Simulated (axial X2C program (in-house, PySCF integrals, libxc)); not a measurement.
## Relativistic diatomic calculation for CmAt

CmAt, single determinant with Ω = 7/2. Computed at this level: HF, two-component X2C with atomic mean-field Coulomb and Gaunt terms, Cm dyall-cv3z, At dyall-cv3z (cores contracted) (axial X2C program (in-house, PySCF integrals, libxc)).

## Input file
```
{"zs": [96, 85], "q": 0, "bas": ["dyall-cv3z", "dyall-cv3z"], "levels": ["PBE0", "HF", "B3LYP", "TPSS", "PBE50"], "cc": true, "r0": 3.13, "thr": -1.0, "nmax": 140}
```

The line is the task of a batch: nuclear charges, charge, bases, the levels to run, a first guess of the distance and further settings. This report covers HF with spin-orbit coupling. The log is that of the reference distance 2.965 Å.

The run was one of a batch that the task file lists, launched with:
```bash
python <driver script> task.json out
```

## Log
```
two-component X2C + atomic mean field  HF
basis functions 361  fitting functions 1760  grid points 5807
iter        total energy     max residual
   1     -54154.589786519     8.29e-01
   2     -54154.664191795     1.20e-02
   3     -54154.667663208     5.34e-03
   4     -54154.668534375     3.63e-03
   5     -54154.668958458     2.08e-03
   6     -54154.669204790     1.32e-03
   7     -54154.669441725     7.78e-04
   8     -54154.669608146     7.47e-04
   9     -54154.669781247     7.02e-04
  10     -54154.669813811     6.97e-04
  11     -54154.669650550     7.03e-04
  12     -54154.669387902     6.65e-04
  13     -54154.669140549     4.29e-04
  14     -54154.669084532     1.75e-04
  15     -54154.669076851     8.77e-05
  16     -54154.669078384     5.58e-05
  17     -54154.669078969     4.01e-05
  18     -54154.669079340     3.39e-05
  19     -54154.669079532     2.42e-05
  20     -54154.669079619     1.51e-05
  21     -54154.669079653     9.46e-06
  22     -54154.669079661     6.21e-06
  23     -54154.669079665     4.64e-06
  24     -54154.669079666     2.69e-06
converged
one-electron -76460.48347526  Coulomb 21841.62614877  exact exchange -933.60696441  xc functional 0.00000000  nuclear repulsion 1456.35279633  atomic mean-field constant -58.55758509
correlated 17  virtual 389  natural virtual 140  E(MP2) -0.328907219  MP2 remainder -0.013567312
iter   CCSD correlation   residual
   1     -0.327790042   1.38e-01
   2     -0.335851283   6.41e-02
   3     -0.337857283   3.23e-02
   4     -0.337951570   1.53e-02
   5     -0.338168157   7.88e-03
   6     -0.338247299   4.55e-03
   7     -0.338276115   2.90e-03
   8     -0.338326814   1.95e-03
   9     -0.338313586   1.22e-03
  10     -0.338322703   6.71e-04
  11     -0.338317140   2.98e-04
  12     -0.338319114   1.60e-04
  13     -0.338319413   8.80e-05
  14     -0.338319488   4.55e-05
  15     -0.338319573   2.44e-05
  16     -0.338319475   1.36e-05
  17     -0.338319396   8.29e-06
  18     -0.338319351   5.36e-06
  19     -0.338319291   3.51e-06
  20     -0.338319293   2.40e-06
(T) -0.012346513885927017  T1 0.0401  D1 0.1295  max T2 0.106
```

## The points of the curve

| R (Å) | E (hartree) | dipole (D; origin at the first atom, positive when the second is positive) | highest filled (eV) | lowest empty (eV) |
| --- | --- | --- | --- | --- |
| 2.579 | −54154.623078 | −1.64 | −5.51 | 0.33 |
| 2.698 | −54154.647092 | −1.99 | −5.64 | 0.30 |
| 2.787 | −54154.658322 | −2.32 | −5.74 | 0.27 |
| 2.876 | −54154.665306 | −2.71 | −5.84 | 0.23 |
| 2.965 | −54154.669080 | −3.14 | −5.94 | 0.20 |
| 3.069 | −54154.670465 | −3.68 | −6.06 | 0.15 |
| 3.173 | −54154.669499 | −4.25 | −6.17 | 0.10 |
| 3.306 | −54154.665914 | −5.04 | −6.31 | 0.03 |
| 3.469 | −54154.659332 | −6.04 | −6.47 | −0.07 |
| 3.706 | −54154.647705 | −7.55 | −6.64 | −0.22 |
| 4.032 | −54154.630962 | −9.63 | −6.69 | −0.42 |
| 4.447 | −54154.611592 | −11.47 | −6.09 | −0.62 |

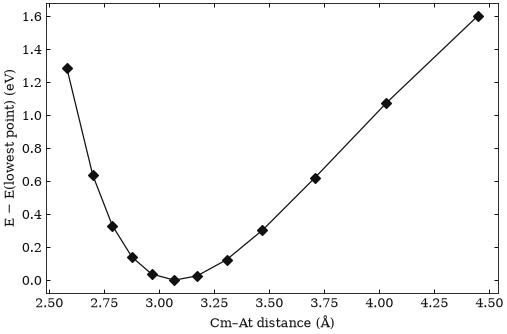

*Energy at 12 bond lengths, for one set of occupations held fixed; the line joins the points.*

A polynomial of degree 6 through 9 points gives rₑ = 3.072 Å, ωₑ = 118.1 cm⁻¹, ωₑxₑ = 0.16 cm⁻¹ and Bₑ = 0.01574 cm⁻¹. The minimum lies 1.65 eV below Cm + At, each computed as one determinant at the same level.

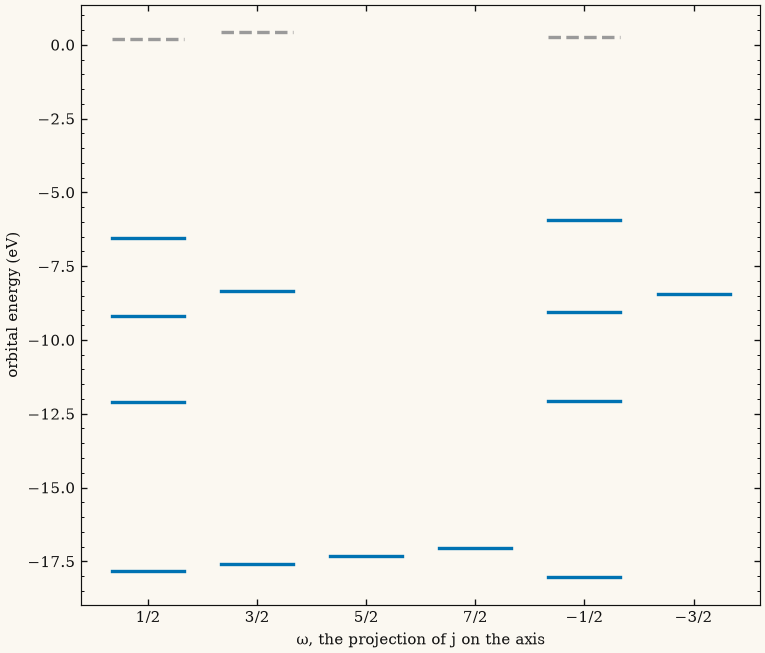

*Orbital energies near the frontier at 2.96 Å, filled (solid) and empty (dashed).*

The highest filled spinor (−1/2; 70 % Cm s, 13 % Cm p) lies at −5.94 eV, the lowest empty one (1/2; 75 % Cm p, 23 % Cm d) at 0.20 eV.

## Key numbers

```
                 quantity                                                                  value
                  outcome                                                              converged
           bond length rₑ                                                                3.072 Å
                       ωₑ                                                             118.1 cm⁻¹
    energy at the minimum                                                   −54154.67047 hartree
depth below the fragments                                                                1.65 eV
                 hardware  2 threads of Arm Neoverse V2, 24 GiB of memory available, shared host
                wall time                                                50 s (CPU time 1.7 min)
```

## Notes

Hartree–Fock lacks correlation, so it usually binds too weakly.
